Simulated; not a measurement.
**Run report: AlNH$_{5}$, molecular dynamics (part 1 of 4)**

System: AlNH$_{5}$, multiplicity 2.
Method: UKS B3LYP/def2-SVP.

It belongs to a series of runs on one base structure; here: dynamics from the highest image of the converged band.

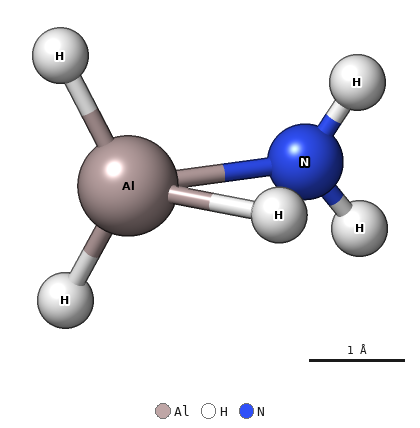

**Figure 1.** The structure as given in the input (ball-and-stick view, seen at a tilt). Sticks mark near contacts.

The input
```yaml
crystal:
  periodic: [false, false, false]
  atoms:
    - { symbol: Al, position_ang: [0.020093, 0.001248, 0.528207] }
    - { symbol: H, position_ang: [-0.403477, 1.084062, 1.890111] }
    - { symbol: H, position_ang: [1.486067, 0.132302, -0.061208] }
    - { symbol: H, position_ang: [-1.161966, -0.842319, -0.108316] }
    - { symbol: "N", position_ang: [0.024109, -0.111112, 2.470764] }
    - { symbol: H, position_ang: [-0.771393, -0.420919, 3.030937] }
    - { symbol: H, position_ang: [0.806566, 0.156739, 3.069505] }
magnetization:
  spin_polarized: true
  initial_magnetization: 1
basis:
  gaussian: { orbitals: def2-SVP }
hamiltonian:
  xc: b3lyp
md:
  timestep: 0.5
  n_steps: 200
  ensemble: nve
  temperature: 300.0
  initial_velocities: maxwell_boltzmann
  seed: 11151
```

Command:
```bash
dft run input.yaml --threads 1 --pin off --max-ram 2048MiB --backend cpu --events-out ev --progress --plain --runs-dir out
```

What the program printed
```
Engine: dft, aarch64-unknown-linux-gnu
Functional definition: B3LYP
  parameter a0 = 0.2
  parameter ax = 0.72
  parameter ac = 0.81
  exchange = (1 - a0 - ax)*slater_x + ax*b88_x + a0*exact_x
  correlation = (1 - ac)*vwn_rpa_c + ac*lyp_c
605 factors; integrals over basis functions are off by at most 3.1e-4 eV
mean field evaluation 1: about -8158.6464 eV, gradient 3.5e1 eV
mean field evaluation 2: about -8146.7516 eV, gradient 5.8e1 eV
mean field evaluation 4: about -8163.8388 eV, gradient 1.0e0 eV
mean field evaluation 8: about -8163.8585 eV, gradient 2.0e-2 eV
mean field evaluation 16: about -8163.8585 eV, gradient 2.6e-5 eV
mean field -8163.85848800 eV, -300.0162657720 hartree, gradient 2.6e-5 eV, S^2 0.752130; 0 other end points of the search recorded, 0 dependent functions left out
the calculation of the forces begins
reference -8163.85872371 eV, -300.0162744343 hartree; 13, 12 occupied and 44, 45 virtual orbitals, 605 factors
md step     0: t =     0.00 fs  T =   300.0 K  F+E_penalty+E_count = -8163.85848800 eV  E_kin = 0.193890 eV  conserved = -8163.66459800 eV  (25 SCF iters)
these checks for a lower state are left out or cut short: starts, cluster_reference, orbital_swaps, neighbouring_geometries, increment
605 factors; integrals over basis functions are off by at most 3.0e-4 eV
mean field -8163.85605550 eV, -300.0161763793 hartree, gradient 3.3e-5 eV, S^2 0.752078; 0 other end points of the search recorded, 0 dependent functions left out
the calculation of the forces begins
reference -8163.85629034 eV, -300.0161850093 hartree; 13, 12 occupied and 44, 45 virtual orbitals, 605 factors
md step     1: t =     0.50 fs  T =   296.3 K  F+E_penalty+E_count = -8163.85605550 eV  E_kin = 0.191496 eV  conserved = -8163.66455902 eV  (25 SCF iters)
[... from here on the SCF iterations and repeated set-up lines of each step are left out, up to the last step ...]
md step     2: t =     1.00 fs  T =   287.2 K  F+E_penalty+E_count = -8163.85007175 eV  E_kin = 0.185635 eV  conserved = -8163.66443685 eV  (26 SCF iters)
md step     3: t =     1.50 fs  T =   275.7 K  F+E_penalty+E_count = -8163.84249231 eV  E_kin = 0.178215 eV  conserved = -8163.66427739 eV  (26 SCF iters)
md step     4: t =     2.00 fs  T =   265.7 K  F+E_penalty+E_count = -8163.83585821 eV  E_kin = 0.171715 eV  conserved = -8163.66414303 eV  (26 SCF iters)
md step     5: t =     2.50 fs  T =   260.3 K  F+E_penalty+E_count = -8163.83234118 eV  E_kin = 0.168262 eV  conserved = -8163.66407911 eV  (24 SCF iters)
md step     6: t =     3.00 fs  T =   261.4 K  F+E_penalty+E_count = -8163.83305638 eV  E_kin = 0.168969 eV  conserved = -8163.66408729 eV  (24 SCF iters)
md step     7: t =     3.50 fs  T =   269.1 K  F+E_penalty+E_count = -8163.83803417 eV  E_kin = 0.173906 eV  conserved = -8163.66412791 eV  (24 SCF iters)
md step     8: t =     4.00 fs  T =   282.6 K  F+E_penalty+E_count = -8163.84682159 eV  E_kin = 0.182671 eV  conserved = -8163.66415017 eV  (24 SCF iters)
md step     9: t =     4.50 fs  T =   301.9 K  F+E_penalty+E_count = -8163.85927108 eV  E_kin = 0.195142 eV  conserved = -8163.66412919 eV  (24 SCF iters)
md step    10: t =     5.00 fs  T =   327.8 K  F+E_penalty+E_count = -8163.87596518 eV  E_kin = 0.211878 eV  conserved = -8163.66408761 eV  (24 SCF iters)
md step    11: t =     5.50 fs  T =   361.8 K  F+E_penalty+E_count = -8163.89794510 eV  E_kin = 0.233851 eV  conserved = -8163.66409400 eV  (24 SCF iters)
md step    12: t =     6.00 fs  T =   404.6 K  F+E_penalty+E_count = -8163.92576081 eV  E_kin = 0.261520 eV  conserved = -8163.66424085 eV  (24 SCF iters)
md step    13: t =     6.50 fs  T =   454.3 K  F+E_penalty+E_count = -8163.95818973 eV  E_kin = 0.293592 eV  conserved = -8163.66459765 eV  (24 SCF iters)
md step    14: t =     7.00 fs  T =   504.7 K  F+E_penalty+E_count = -8163.99133025 eV  E_kin = 0.326195 eV  conserved = -8163.66513560 eV  (24 SCF iters)
md step    15: t =     7.50 fs  T =   547.0 K  F+E_penalty+E_count = -8164.01916766 eV  E_kin = 0.353525 eV  conserved = -8163.66564252 eV  (24 SCF iters)
md step    16: t =     8.00 fs  T =   574.1 K  F+E_penalty+E_count = -8164.03674024 eV  E_kin = 0.371017 eV  conserved = -8163.66572291 eV  (24 SCF iters)
md step    17: t =     8.50 fs  T =   588.9 K  F+E_penalty+E_count = -8164.04563618 eV  E_kin = 0.380591 eV  conserved = -8163.66504567 eV  (24 SCF iters)
md step    18: t =     9.00 fs  T =   609.9 K  F+E_penalty+E_count = -8164.05801903 eV  E_kin = 0.394186 eV  conserved = -8163.66383349 eV  (24 SCF iters)
md step    19: t =     9.50 fs  T =   664.6 K  F+E_penalty+E_count = -8164.09255553 eV  E_kin = 0.429517 eV  conserved = -8163.66303815 eV  (24 SCF iters)
md step    20: t =    10.00 fs  T =   769.2 K  F+E_penalty+E_count = -8164.16069585 eV  E_kin = 0.497140 eV  conserved = -8163.66355593 eV  (26 SCF iters)
md step    21: t =    10.50 fs  T =   911.8 K  F+E_penalty+E_count = -8164.25449994 eV  E_kin = 0.589326 eV  conserved = -8163.66517428 eV  (25 SCF iters)
md step    22: t =    11.00 fs  T =  1056.9 K  F+E_penalty+E_count = -8164.34986597 eV  E_kin = 0.683092 eV  conserved = -8163.66677349 eV  (25 SCF iters)
md step    23: t =    11.50 fs  T =  1168.0 K  F+E_penalty+E_count = -8164.42237384 eV  E_kin = 0.754880 eV  conserved = -8163.66749383 eV  (24 SCF iters)
md step    24: t =    12.00 fs  T =  1226.6 K  F+E_penalty+E_count = -8164.46004997 eV  E_kin = 0.792762 eV  conserved = -8163.66728780 eV  (24 SCF iters)
md step    25: t =    12.50 fs  T =  1235.2 K  F+E_penalty+E_count = -8164.46485557 eV  E_kin = 0.798287 eV  conserved = -8163.66656862 eV  (24 SCF iters)
md step    26: t =    13.00 fs  T =  1209.0 K  F+E_penalty+E_count = -8164.44710314 eV  E_kin = 0.781371 eV  conserved = -8163.66573167 eV  (25 SCF iters)
md step    27: t =    13.50 fs  T =  1167.6 K  F+E_penalty+E_count = -8164.41957445 eV  E_kin = 0.754594 eV  conserved = -8163.66497999 eV  (25 SCF iters)
md step    28: t =    14.00 fs  T =  1129.3 K  F+E_penalty+E_count = -8164.39420861 eV  E_kin = 0.729835 eV  conserved = -8163.66437343 eV  (25 SCF iters)
md step    29: t =    14.50 fs  T =  1109.4 K  F+E_penalty+E_count = -8164.38090158 eV  E_kin = 0.716974 eV  conserved = -8163.66392736 eV  (26 SCF iters)
md step    30: t =    15.00 fs  T =  1119.3 K  F+E_penalty+E_count = -8164.38705167 eV  E_kin = 0.723375 eV  conserved = -8163.66367623 eV  (25 SCF iters)
md step    31: t =    15.50 fs  T =  1165.4 K  F+E_penalty+E_count = -8164.41690564 eV  E_kin = 0.753213 eV  conserved = -8163.66369216 eV  (25 SCF iters)
md step    32: t =    16.00 fs  T =  1247.6 K  F+E_penalty+E_count = -8164.47041707 eV  E_kin = 0.806347 eV  conserved = -8163.66407044 eV  (25 SCF iters)
md step    33: t =    16.50 fs  T =  1356.9 K  F+E_penalty+E_count = -8164.54185359 eV  E_kin = 0.876968 eV  conserved = -8163.66488556 eV  (24 SCF iters)
md step    34: t =    17.00 fs  T =  1474.2 K  F+E_penalty+E_count = -8164.61887549 eV  E_kin = 0.952773 eV  conserved = -8163.66610284 eV  (24 SCF iters)
md step    35: t =    17.50 fs  T =  1572.1 K  F+E_penalty+E_count = -8164.68348755 eV  E_kin = 1.016058 eV  conserved = -8163.66742918 eV  (24 SCF iters)
md step    36: t =    18.00 fs  T =  1622.8 K  F+E_penalty+E_count = -8164.71702230 eV  E_kin = 1.048844 eV  conserved = -8163.66817820 eV  (24 SCF iters)
md step    37: t =    18.50 fs  T =  1614.1 K  F+E_penalty+E_count = -8164.71066240 eV  E_kin = 1.043203 eV  conserved = -8163.66745945 eV  (24 SCF iters)
md step    38: t =    19.00 fs  T =  1566.9 K  F+E_penalty+E_count = -8164.67776741 eV  E_kin = 1.012680 eV  conserved = -8163.66508763 eV  (24 SCF iters)
md step    39: t =    19.50 fs  T =  1534.9 K  F+E_penalty+E_count = -8164.65464547 eV  E_kin = 0.992034 eV  conserved = -8163.66261179 eV  (24 SCF iters)
md step    40: t =    20.00 fs  T =  1570.1 K  F+E_penalty+E_count = -8164.67716086 eV  E_kin = 1.014779 eV  conserved = -8163.66238175 eV  (24 SCF iters)
md step    41: t =    20.50 fs  T =  1676.4 K  F+E_penalty+E_count = -8164.74815186 eV  E_kin = 1.083435 eV  conserved = -8163.66471731 eV  (24 SCF iters)
md step    42: t =    21.00 fs  T =  1803.8 K  F+E_penalty+E_count = -8164.83323976 eV  E_kin = 1.165790 eV  conserved = -8163.66744969 eV  (26 SCF iters)
md step    43: t =    21.50 fs  T =  1891.0 K  F+E_penalty+E_count = -8164.89081283 eV  E_kin = 1.222160 eV  conserved = -8163.66865296 eV  (24 SCF iters)
md step    44: t =    22.00 fs  T =  1906.4 K  F+E_penalty+E_count = -8164.90032590 eV  E_kin = 1.232115 eV  conserved = -8163.66821054 eV  (24 SCF iters)
md step    45: t =    22.50 fs  T =  1855.1 K  F+E_penalty+E_count = -8164.86594511 eV  E_kin = 1.198949 eV  conserved = -8163.66699636 eV  (24 SCF iters)
md step    46: t =    23.00 fs  T =  1762.4 K  F+E_penalty+E_count = -8164.80480356 eV  E_kin = 1.139033 eV  conserved = -8163.66577106 eV  (24 SCF iters)
md step    47: t =    23.50 fs  T =  1656.6 K  F+E_penalty+E_count = -8164.73553531 eV  E_kin = 1.070685 eV  conserved = -8163.66484997 eV  (24 SCF iters)
md step    48: t =    24.00 fs  T =  1560.6 K  F+E_penalty+E_count = -8164.67288065 eV  E_kin = 1.008630 eV  conserved = -8163.66425076 eV  (24 SCF iters)
md step    49: t =    24.50 fs  T =  1489.9 K  F+E_penalty+E_count = -8164.62681249 eV  E_kin = 0.962902 eV  conserved = -8163.66391023 eV  (24 SCF iters)
md step    50: t =    25.00 fs  T =  1453.4 K  F+E_penalty+E_count = -8164.60312148 eV  E_kin = 0.939311 eV  conserved = -8163.66381029 eV  (24 SCF iters)
md step    51: t =    25.50 fs  T =  1453.7 K  F+E_penalty+E_count = -8164.60353629 eV  E_kin = 0.939529 eV  conserved = -8163.66400752 eV  (24 SCF iters)
md step    52: t =    26.00 fs  T =  1485.8 K  F+E_penalty+E_count = -8164.62488170 eV  E_kin = 0.960286 eV  conserved = -8163.66459565 eV  (24 SCF iters)
md step    53: t =    26.50 fs  T =  1535.2 K  F+E_penalty+E_count = -8164.65781790 eV  E_kin = 0.992195 eV  conserved = -8163.66562339 eV  (24 SCF iters)
md step    54: t =    27.00 fs  T =  1577.5 K  F+E_penalty+E_count = -8164.68650145 eV  E_kin = 1.019557 eV  conserved = -8163.66694442 eV  (24 SCF iters)
md step    55: t =    27.50 fs  T =  1583.4 K  F+E_penalty+E_count = -8164.69138156 eV  E_kin = 1.023337 eV  conserved = -8163.66804478 eV  (24 SCF iters)
md step    56: t =    28.00 fs  T =  1530.9 K  F+E_penalty+E_count = -8164.65744206 eV  E_kin = 0.989398 eV  conserved = -8163.66804442 eV  (24 SCF iters)
md step    57: t =    28.50 fs  T =  1424.5 K  F+E_penalty+E_count = -8164.58699224 eV  E_kin = 0.920672 eV  conserved = -8163.66632024 eV  (24 SCF iters)
md step    58: t =    29.00 fs  T =  1305.2 K  F+E_penalty+E_count = -8164.50725520 eV  E_kin = 0.843576 eV  conserved = -8163.66367938 eV  (24 SCF iters)
md step    59: t =    29.50 fs  T =  1229.6 K  F+E_penalty+E_count = -8164.45707783 eV  E_kin = 0.794677 eV  conserved = -8163.66240128 eV  (24 SCF iters)
md step    60: t =    30.00 fs  T =  1223.7 K  F+E_penalty+E_count = -8164.45466732 eV  E_kin = 0.790881 eV  conserved = -8163.66378595 eV  (24 SCF iters)
md step    61: t =    30.50 fs  T =  1258.9 K  F+E_penalty+E_count = -8164.48000895 eV  E_kin = 0.813646 eV  conserved = -8163.66636307 eV  (24 SCF iters)
md step    62: t =    31.00 fs  T =  1279.7 K  F+E_penalty+E_count = -8164.49495761 eV  E_kin = 0.827085 eV  conserved = -8163.66787259 eV  (24 SCF iters)
md step    63: t =    31.50 fs  T =  1249.5 K  F+E_penalty+E_count = -8164.47527496 eV  E_kin = 0.807581 eV  conserved = -8163.66769386 eV  (24 SCF iters)
md step    64: t =    32.00 fs  T =  1167.5 K  F+E_penalty+E_count = -8164.42120110 eV  E_kin = 0.754577 eV  conserved = -8163.66662400 eV  (25 SCF iters)
md step    65: t =    32.50 fs  T =  1054.8 K  F+E_penalty+E_count = -8164.34727723 eV  E_kin = 0.681733 eV  conserved = -8163.66554446 eV  (24 SCF iters)
md step    66: t =    33.00 fs  T =   935.6 K  F+E_penalty+E_count = -8164.26946733 eV  E_kin = 0.604668 eV  conserved = -8163.66479941 eV  (24 SCF iters)
md step    67: t =    33.50 fs  T =   827.9 K  F+E_penalty+E_count = -8164.19938735 eV  E_kin = 0.535052 eV  conserved = -8163.66433530 eV  (24 SCF iters)
md step    68: t =    34.00 fs  T =   743.4 K  F+E_penalty+E_count = -8164.14447991 eV  E_kin = 0.480456 eV  conserved = -8163.66402355 eV  (25 SCF iters)
md step    69: t =    34.50 fs  T =   689.8 K  F+E_penalty+E_count = -8164.10963312 eV  E_kin = 0.445792 eV  conserved = -8163.66384085 eV  (25 SCF iters)
md step    70: t =    35.00 fs  T =   670.9 K  F+E_penalty+E_count = -8164.09747133 eV  E_kin = 0.433591 eV  conserved = -8163.66388075 eV  (25 SCF iters)
md step    71: t =    35.50 fs  T =   685.0 K  F+E_penalty+E_count = -8164.10700133 eV  E_kin = 0.442718 eV  conserved = -8163.66428284 eV  (25 SCF iters)
md step    72: t =    36.00 fs  T =   721.8 K  F+E_penalty+E_count = -8164.13165383 eV  E_kin = 0.466520 eV  conserved = -8163.66513343 eV  (25 SCF iters)
md step    73: t =    36.50 fs  T =   761.2 K  F+E_penalty+E_count = -8164.15830089 eV  E_kin = 0.491966 eV  conserved = -8163.66633441 eV  (26 SCF iters)
md step    74: t =    37.00 fs  T =   776.4 K  F+E_penalty+E_count = -8164.16925836 eV  E_kin = 0.501803 eV  conserved = -8163.66745576 eV  (25 SCF iters)
md step    75: t =    37.50 fs  T =   745.1 K  F+E_penalty+E_count = -8164.14927376 eV  E_kin = 0.481550 eV  conserved = -8163.66772328 eV  (25 SCF iters)
md step    76: t =    38.00 fs  T =   666.1 K  F+E_penalty+E_count = -8164.09698587 eV  E_kin = 0.430492 eV  conserved = -8163.66649407 eV  (25 SCF iters)
md step    77: t =    38.50 fs  T =   570.8 K  F+E_penalty+E_count = -8164.03318378 eV  E_kin = 0.368938 eV  conserved = -8163.66424611 eV  (25 SCF iters)
md step    78: t =    39.00 fs  T =   509.7 K  F+E_penalty+E_count = -8163.99225670 eV  E_kin = 0.329428 eV  conserved = -8163.66282902 eV  (25 SCF iters)
md step    79: t =    39.50 fs  T =   513.3 K  F+E_penalty+E_count = -8163.99535640 eV  E_kin = 0.331735 eV  conserved = -8163.66362182 eV  (25 SCF iters)
md step    80: t =    40.00 fs  T =   565.6 K  F+E_penalty+E_count = -8164.03126778 eV  E_kin = 0.365559 eV  conserved = -8163.66570862 eV  (26 SCF iters)
md step    81: t =    40.50 fs  T =   621.6 K  F+E_penalty+E_count = -8164.06888538 eV  E_kin = 0.401755 eV  conserved = -8163.66713056 eV  (25 SCF iters)
md step    82: t =    41.00 fs  T =   646.4 K  F+E_penalty+E_count = -8164.08492258 eV  E_kin = 0.417770 eV  conserved = -8163.66715268 eV  (25 SCF iters)
md step    83: t =    41.50 fs  T =   633.6 K  F+E_penalty+E_count = -8164.07592411 eV  E_kin = 0.409523 eV  conserved = -8163.66640118 eV  (25 SCF iters)
md step    84: t =    42.00 fs  T =   595.8 K  F+E_penalty+E_count = -8164.05073341 eV  E_kin = 0.385065 eV  conserved = -8163.66566876 eV  (25 SCF iters)
md step    85: t =    42.50 fs  T =   547.7 K  F+E_penalty+E_count = -8164.01922202 eV  E_kin = 0.353997 eV  conserved = -8163.66522515 eV  (26 SCF iters)
md step    86: t =    43.00 fs  T =   499.5 K  F+E_penalty+E_count = -8163.98778143 eV  E_kin = 0.322844 eV  conserved = -8163.66493708 eV  (26 SCF iters)
md step    87: t =    43.50 fs  T =   458.1 K  F+E_penalty+E_count = -8163.96071462 eV  E_kin = 0.296080 eV  conserved = -8163.66463440 eV  (26 SCF iters)
md step    88: t =    44.00 fs  T =   430.4 K  F+E_penalty+E_count = -8163.94250317 eV  E_kin = 0.278199 eV  conserved = -8163.66430405 eV  (26 SCF iters)
md step    89: t =    44.50 fs  T =   423.8 K  F+E_penalty+E_count = -8163.93795969 eV  E_kin = 0.273882 eV  conserved = -8163.66407796 eV  (26 SCF iters)
md step    90: t =    45.00 fs  T =   442.7 K  F+E_penalty+E_count = -8163.95026944 eV  E_kin = 0.286133 eV  conserved = -8163.66413679 eV  (26 SCF iters)
md step    91: t =    45.50 fs  T =   485.4 K  F+E_penalty+E_count = -8163.97831624 eV  E_kin = 0.313702 eV  conserved = -8163.66461446 eV  (26 SCF iters)
md step    92: t =    46.00 fs  T =   540.5 K  F+E_penalty+E_count = -8164.01481768 eV  E_kin = 0.349314 eV  conserved = -8163.66550406 eV  (25 SCF iters)
md step    93: t =    46.50 fs  T =   588.3 K  F+E_penalty+E_count = -8164.04677442 eV  E_kin = 0.380226 eV  conserved = -8163.66654853 eV  (24 SCF iters)
md step    94: t =    47.00 fs  T =   607.5 K  F+E_penalty+E_count = -8164.05980345 eV  E_kin = 0.392626 eV  conserved = -8163.66717755 eV  (24 SCF iters)
md step    95: t =    47.50 fs  T =   588.2 K  F+E_penalty+E_count = -8164.04684767 eV  E_kin = 0.380123 eV  conserved = -8163.66672441 eV  (25 SCF iters)
md step    96: t =    48.00 fs  T =   545.0 K  F+E_penalty+E_count = -8164.01737522 eV  E_kin = 0.352250 eV  conserved = -8163.66512479 eV  (24 SCF iters)
md step    97: t =    48.50 fs  T =   515.8 K  F+E_penalty+E_count = -8163.99688933 eV  E_kin = 0.333351 eV  conserved = -8163.66353783 eV  (25 SCF iters)
md step    98: t =    49.00 fs  T =   535.1 K  F+E_penalty+E_count = -8164.00935279 eV  E_kin = 0.345826 eV  conserved = -8163.66352726 eV  (24 SCF iters)
md step    99: t =    49.50 fs  T =   603.7 K  F+E_penalty+E_count = -8164.05529492 eV  E_kin = 0.390148 eV  conserved = -8163.66514710 eV  (25 SCF iters)
md step   100: t =    50.00 fs  T =   687.6 K  F+E_penalty+E_count = -8164.11123766 eV  E_kin = 0.444426 eV  conserved = -8163.66681132 eV  (25 SCF iters)
md step   101: t =    50.50 fs  T =   749.7 K  F+E_penalty+E_count = -8164.15179289 eV  E_kin = 0.484499 eV  conserved = -8163.66729350 eV  (24 SCF iters)
md step   102: t =    51.00 fs  T =   775.0 K  F+E_penalty+E_count = -8164.16770295 eV  E_kin = 0.500909 eV  conserved = -8163.66679358 eV  (25 SCF iters)
md step   103: t =    51.50 fs  T =   770.8 K  F+E_penalty+E_count = -8164.16429168 eV  E_kin = 0.498158 eV  conserved = -8163.66613403 eV  (24 SCF iters)
md step   104: t =    52.00 fs  T =   749.6 K  F+E_penalty+E_count = -8164.15023709 eV  E_kin = 0.484484 eV  conserved = -8163.66575302 eV  (24 SCF iters)
md step   105: t =    52.50 fs  T =   720.1 K  F+E_penalty+E_count = -8164.13091833 eV  E_kin = 0.465369 eV  conserved = -8163.66554963 eV  (26 SCF iters)
md step   106: t =    53.00 fs  T =   687.1 K  F+E_penalty+E_count = -8164.10935038 eV  E_kin = 0.444076 eV  conserved = -8163.66527391 eV  (26 SCF iters)
md step   107: t =    53.50 fs  T =   657.2 K  F+E_penalty+E_count = -8164.08958431 eV  E_kin = 0.424738 eV  conserved = -8163.66484593 eV  (26 SCF iters)
md step   108: t =    54.00 fs  T =   639.8 K  F+E_penalty+E_count = -8164.07787856 eV  E_kin = 0.413484 eV  conserved = -8163.66439434 eV  (26 SCF iters)
md step   109: t =    54.50 fs  T =   644.7 K  F+E_penalty+E_count = -8164.08081305 eV  E_kin = 0.416670 eV  conserved = -8163.66414301 eV  (26 SCF iters)
```

Cost: the B3LYP/def2-SVP dynamics run behind this (7 atoms in its input) needed 5.3 min of wall time on one thread of Arm Neoverse V2, with a peak memory of 0.12 GiB. The host was shared, and the program was a development build.
